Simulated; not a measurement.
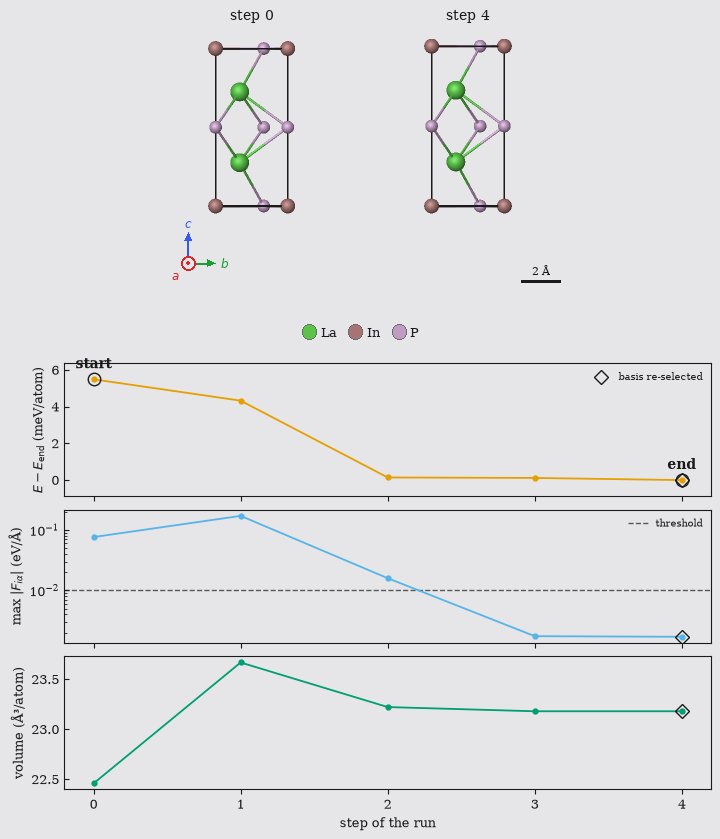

First and last geometry of a relaxation of a crystal of La$_{2}$InP$_{3}$ (built on the Ce2CuGe3-187 type type), with the history of the run. A ball-and-stick model of the cell of the calculation, seen along the a axis.

All numbers below come from DFT, r2SCAN+rVV10, plane waves, PAW.

Input file:
```yaml
crystal:
  lattice:
    - [4.3511536858, -2.7e-09, 0.0]
    - [-2.1755768406, 3.768209629, 0.0]
    - [0.0, 0.0, 8.2186434168]
  atoms:
    - { symbol: La, position: [0.6666666667, 0.3333333333, 0.2751654389] }
    - { symbol: La, position: [0.6666666667, 0.3333333333, 0.7248345611] }
    - { symbol: In, position: [0.0, 0.0, 0.0] }
    - { symbol: P, position: [0.0, 0.0, 0.5] }
    - { symbol: P, position: [0.3333333333, 0.6666666667, 0.0] }
    - { symbol: P, position: [0.3333333333, 0.6666666667, 0.5] }
kpoints:
  mp_grid: { grid: [6, 6, 4] }
hamiltonian:
  xc: r2scan
  dispersion: rvv10
scf:
  occupations: { method: fermi_dirac, width: 0.03 }
relax:
  f_tol: 0.01
  cell: {}
  max_steps: 120
```

Command:
```bash
dft run input.yaml --threads 2 --pin off --max-ram 2211MiB --backend cpu --events-out ev --progress --plain --runs-dir out
```

Question: Read the history and describe the run.

Answer: It converged. The largest moves relative to the cell, 0.004 Å, are those of La1 and La2. La2 goes along −c. P and In stay in place. Cell: a = b 4.351 → 4.388 Å (+0.8 %), c 8.219 → 8.342 Å (+1.5 %). Volume +3.2 %. Near-neighbour distances that change, for instance: La1–P5 3.380 → 3.421 Å, La1–In3 3.380 → 3.421 Å, La1–P4 3.119 → 3.149 Å, In3–P5 2.512 → 2.533 Å. The space group stays P-6m2 (No. 187). The energy falls by 5.5 meV per atom in 3 accepted moves (4 points after the start). Largest force component: 0.077 eV/Å at the start, 0.0017 eV/Å at the end. Pressure: 2.47 GPa at the start and 0.01 GPa at the end. The SCF was repeated once at an unchanged geometry on a basis and grid sized afresh for the cell, which shifted the energy by 0.1 meV per atom at most.

Time and hardware: the r2SCAN+rVV10 relaxation behind this (6 atoms in its input) took 29 s (wall time) on 2 threads of AMD EPYC 9R45 (Zen 5), with a peak memory of 0.88 GiB. The host was shared, so the time is rough. The program was a development build.
